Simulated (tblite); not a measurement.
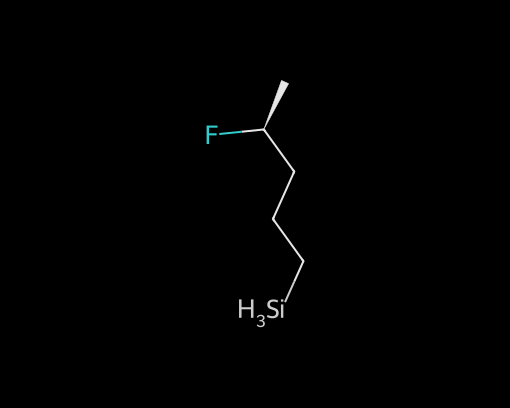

Simulated data, not a measurement (program: tblite).

Skeletal drawing of a molecule.

Question: Transcribe the drawing into SMILES.

Answer: C[C@H](F)CCC[SiH3]

Question: Give the formula, hydrogens included.

Answer: C5H13FSi.

Question: An optimisation with GFN2-xTB gave a structure of which point group?

Answer: C1.

The GFN2-xTB harmonic vibrations run behind this (20 atoms in its input) took 1.1 s (wall time) on one thread of Arm Neoverse N1, with a peak memory of 0.18 GiB. The host was shared with other jobs.
